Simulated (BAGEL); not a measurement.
# B3LYP/6-31G(d) (density fitting with qzvpp-jkfit, spherical functions) run of C2H8N+ (SMILES C[NH2+]C)

What is the energy change on altering one bond length of C2H8N+ at B3LYP/6-31G* (density fitting with qzvpp-jkfit, spherical functions)? 

Program for the calculation: BAGEL 1.2.2.

6 further runs of the same task are left out: 5 that didn't finish, 1 set aside as unsound or not needed. Runs told in other sessions of the task aren't counted.

### Step 1. The structure to begin with

C2H8N+ has 11 atoms, charge +1, and is taken as a singlet. As SMILES, `C[NH2+]C`. The shape is that of a PBE0-D4/def2-TZVP optimisation.

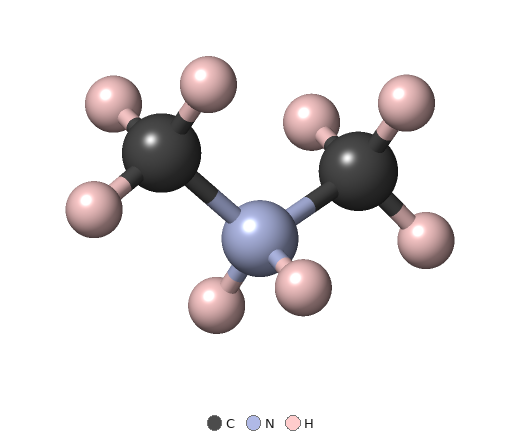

The structure, seen from a chosen angle (carbon dark grey, nitrogen light blue, hydrogen pink).

### Step 2. The energy at B3LYP/6-31G(d) (density fitting with qzvpp-jkfit, spherical functions)

The input, input.json:

```json
{ "bagel": [

{
  "title": "molecule",
  "basis": "6-31gs.json",
  "df_basis": "qzvpp-jkfit",
  "angstrom": true,
  "geometry": [
    { "atom": "C", "xyz": [      -0.830200,       0.405800,      -0.871900 ] },
    { "atom": "N", "xyz": [      -0.352800,      -0.315000,       0.342200 ] },
    { "atom": "C", "xyz": [       1.106300,      -0.159300,       0.604100 ] },
    { "atom": "H", "xyz": [      -1.899900,       0.240400,      -0.986300 ] },
    { "atom": "H", "xyz": [      -0.294300,       0.019500,      -1.736500 ] },
    { "atom": "H", "xyz": [      -0.623900,       1.467000,      -0.747600 ] },
    { "atom": "H", "xyz": [      -0.876800,       0.013700,       1.155600 ] },
    { "atom": "H", "xyz": [      -0.573400,      -1.308600,       0.251100 ] },
    { "atom": "H", "xyz": [       1.367900,      -0.715400,       1.502500 ] },
    { "atom": "H", "xyz": [       1.322400,       0.898600,       0.739100 ] },
    { "atom": "H", "xyz": [       1.654600,      -0.546600,      -0.252300 ] }
  ]
},

{ "title": "ks", "xc_func": "b3lyp", "charge": 1 },

{ "title": "print", "file": "orbitals.molden", "orbitals": true }

]}
```

The basis set 6-31G* is read from a file made from the Basis Set Exchange's data (not shown).

The run is started by

```sh
BAGEL_NUM_THREADS=1 BAGEL input.json > input.out
```

Output:

```text
* using 1 threads per process

  ===============================================================
  ===============================================================

  *** Geometry ***

  { "atom" : "C", "xyz" : [     -1.568851,      0.766851,     -1.647652 ] },
  { "atom" : "N", "xyz" : [     -0.666695,     -0.595264,      0.646664 ] },
  { "atom" : "C", "xyz" : [      2.090604,     -0.301033,      1.141584 ] },
  { "atom" : "H", "xyz" : [     -3.590291,      0.454290,     -1.863837 ] },
  { "atom" : "H", "xyz" : [     -0.556146,      0.036850,     -3.281509 ] },
  { "atom" : "H", "xyz" : [     -1.179000,      2.772228,     -1.412759 ] },
  { "atom" : "H", "xyz" : [     -1.656912,      0.025889,      2.183768 ] },
  { "atom" : "H", "xyz" : [     -1.083569,     -2.472896,      0.474510 ] },
  { "atom" : "H", "xyz" : [      2.584956,     -1.351910,      2.839314 ] },
  { "atom" : "H", "xyz" : [      2.498974,      1.698108,      1.396697 ] },
  { "atom" : "H", "xyz" : [      3.126741,     -1.032924,     -0.476778 ] },

  Number of auxiliary basis functions:      371

  Since a DF basis is specified, we compute 2- and 3-index integrals:
    o Being stored without compression. Storage requirement is 0.010 GB

  Number of basis functions:       58
  Number of electrons      :       27

    * METHOD: MOLECULE                             0.10

  *** Kohn-Sham DFT ***

    * Removing 21044 points whose weight is below 1.00e-10
    * Grid points: 142922

  === Nuclear Repulsion ===
    91.4359375347

       - DIIS with orbital gradients will be used.

  === KS iteration (b3lyp / 6-31gs.json) ===
      0       -113.63050342          0.19387883           0.28
      1       -117.26087791          0.14438492           0.28
      2       -116.51890415          0.26773831           0.27
      3       -131.34975520          0.13628204           0.27
      4       -133.59611108          0.09931283           0.27
      5       -134.87528596          0.05279011           0.27
      6       -135.39435160          0.02608236           0.27
      7       -135.50258734          0.01172766           0.27
      8       -135.53123269          0.00046562           0.27
      9       -135.53128149          0.00007244           0.27
     10       -135.53128244          0.00000697           0.27
     11       -135.53128245          0.00000063           0.27
     12       -135.53128245          0.00000033           0.27
     13       -135.53128245          0.00000015           0.27
     14       -135.53128245          0.00000001           0.27
     15       -135.53128245          0.00000001           0.27
    * SCF iteration converged.

    * Permanent dipole moment:
           (    0.379027,     0.338453,    -0.367718) a.u.

    * METHOD: KS                                   4.99

    * METHOD: PRINT                                0.01

  ===============================================================
```

Wall time 5.4 s (1 thread of AMD EPYC 9B14 (Zen 4), shared host); peak memory 0.37 GiB.

### Step 3. The distorted shape, same level

The input, calc.json:

```json
{ "bagel": [

{
  "title": "molecule",
  "basis": "6-31gs.json",
  "df_basis": "qzvpp-jkfit",
  "angstrom": "true",
  "geometry": [
    { "atom": "C", "xyz": [      -1.268861,       0.715655,      -0.186746 ] },
    { "atom": "N", "xyz": [      -0.791461,      -0.005145,       1.027354 ] },
    { "atom": "C", "xyz": [       0.667639,       0.150555,       1.289254 ] },
    { "atom": "H", "xyz": [      -2.338561,       0.550255,      -0.301146 ] },
    { "atom": "H", "xyz": [      -0.732961,       0.329355,      -1.051346 ] },
    { "atom": "H", "xyz": [      -1.062561,       1.776855,      -0.062446 ] },
    { "atom": "H", "xyz": [      -1.315461,       0.323555,       1.840754 ] },
    { "atom": "H", "xyz": [      -1.012061,      -0.998745,       0.936254 ] },
    { "atom": "H", "xyz": [       0.929239,      -0.405545,       2.187654 ] },
    { "atom": "H", "xyz": [       0.883739,       1.208455,       1.424254 ] },
    { "atom": "H", "xyz": [       1.654600,      -0.546600,      -0.252300 ] }
  ]
},

{
  "title": "ks",
  "xc_func": "b3lyp",
  "charge": 1
},

{
  "title": "print",
  "file": "orbitals.molden",
  "orbitals": "true"
}

]}
```

The basis set 6-31G* is read from a file made from the Basis Set Exchange's data (not shown).

The run is started by

```sh
BAGEL_NUM_THREADS=1 BAGEL calc.json > calc.out
```

Output:

```text
* using 1 threads per process

  ===============================================================
  ===============================================================

  *** Geometry ***

  { "atom" : "C", "xyz" : [     -2.397800,      1.352392,     -0.352899 ] },
  { "atom" : "N", "xyz" : [     -1.495645,     -0.009723,      1.941418 ] },
  { "atom" : "C", "xyz" : [      1.261655,      0.284508,      2.436337 ] },
  { "atom" : "H", "xyz" : [     -4.419240,      1.039831,     -0.569083 ] },
  { "atom" : "H", "xyz" : [     -1.385096,      0.622391,     -1.986756 ] },
  { "atom" : "H", "xyz" : [     -2.007949,      3.357769,     -0.118006 ] },
  { "atom" : "H", "xyz" : [     -2.485861,      0.611430,      3.478521 ] },
  { "atom" : "H", "xyz" : [     -1.912518,     -1.887355,      1.769264 ] },
  { "atom" : "H", "xyz" : [      1.756007,     -0.766369,      4.134067 ] },
  { "atom" : "H", "xyz" : [      1.670025,      2.283649,      2.691450 ] },
  { "atom" : "H", "xyz" : [      3.126741,     -1.032924,     -0.476778 ] },

  Number of auxiliary basis functions:      371

  Since a DF basis is specified, we compute 2- and 3-index integrals:
    o Being stored without compression. Storage requirement is 0.010 GB

  Number of basis functions:       58
  Number of electrons      :       27

    * METHOD: MOLECULE                             0.10

  *** Kohn-Sham DFT ***

    * Removing 20086 points whose weight is below 1.00e-10
    * Grid points: 143880

  === Nuclear Repulsion ===
    89.2254471576

       - DIIS with orbital gradients will be used.

  === KS iteration (b3lyp / 6-31gs.json) ===
      0       -113.37021951          0.19175726           0.28
      1       -116.63687207          0.13827233           0.27
      2       -115.95183994          0.26226916           0.28
      3       -129.94584688          0.14790795           0.27
      4       -132.41956639          0.11672579           0.27
      5       -133.69115383          0.08507807           0.27
      6       -134.79549478          0.05409551           0.27
      7       -135.22006669          0.02957113           0.27
      8       -135.39876608          0.00208527           0.27
      9       -135.39911508          0.00158911           0.27
     10       -135.39972220          0.00031212           0.27
     11       -135.39975462          0.00004258           0.27
     12       -135.39975522          0.00000817           0.27
     13       -135.39975524          0.00000375           0.27
     14       -135.39975524          0.00000088           0.27
     15       -135.39975524          0.00000035           0.30
     16       -135.39975524          0.00000010           0.32
     17       -135.39975524          0.00000004           0.31
     18       -135.39975524          0.00000001           0.30
    * SCF iteration converged.

    * Permanent dipole moment:
           (    0.418391,     0.322628,    -0.413995) a.u.

    * METHOD: KS                                   5.98

    * METHOD: PRINT                                0.01

  ===============================================================
```

It took 6.3 s on 1 thread of AMD EPYC 9B14 (Zen 4), shared host; peak memory 0.38 GiB.

### Step 4. Outcome

Level: B3LYP/6-31G* (density fitting with qzvpp-jkfit, spherical functions).

| quantity | value |
| --- | --- |
| first shape: total energy | -135.53128 Eh |
| first shape: HOMO energy | -16.45 eV |
| first shape: LUMO energy | -4.54 eV |
| first shape: HOMO–LUMO gap | 11.91 eV |
| distorted shape: total energy | -135.39976 Eh |
| distorted shape: HOMO energy | -13.59 eV |
| distorted shape: LUMO energy | -7.33 eV |
| distorted shape: HOMO–LUMO gap | 6.26 eV |
| energy change with the C3–H11 bond stretched from 1.088 to 1.959 Å | 3.579 eV |

What this shows: With the C3–H11 bond stretched from 1.088 to 1.959 Å the energy rises by 3.58 eV (83 kcal/mol). The first shape isn't relaxed at this level, so the change isn't measured from a minimum.
